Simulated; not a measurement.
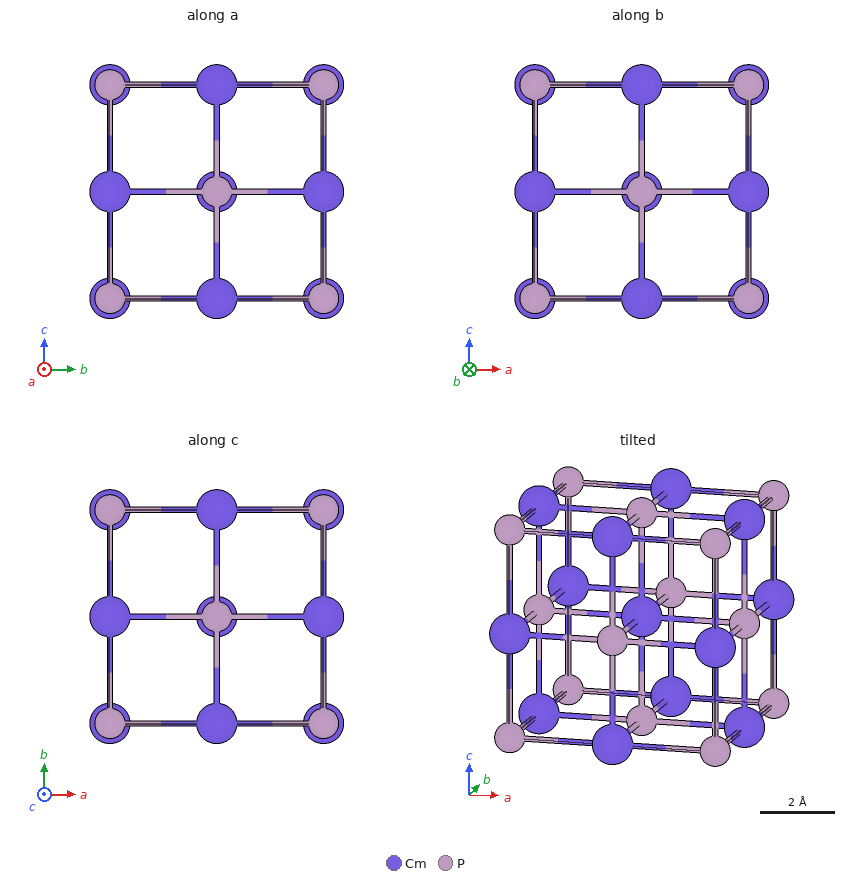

We look at a ball-and-stick model of the crystal along the a axis, along the b axis, along the c axis and slightly off an axis. One conventional unit cell is framed, with atoms on its boundary repeated.

Lattice parameters: a = 5.801 Å, b = 5.801 Å, c = 5.801 Å, α = 90.00°, β = 90.00°, γ = 90.00°.

> Express the structure as a table of Wyckoff sites.

Space group Fm-3m (No. 225).
| atom | site | x | y | z |
| --- | --- | --- | --- | --- |
| Cm | 4b | 0.5000 | 0.0000 | 0.0000 |
| P | 4a | 0.0000 | 0.0000 | 0.0000 |

The initial geometry was a structure type filled with these elements by a generator (whether the compound takes this form wasn't checked). Earlier steps of the study may have refined or changed the cell and positions. It went into a calculation with the program.

Cost: the PBE+U single point with spin-orbit coupling behind this (2 atoms in its input) took 25 s of wall time on 4 threads of Intel Xeon 6975P-C (Granite Rapids), with a peak memory of 1.1 GiB. The host was shared, and the program was a development build.
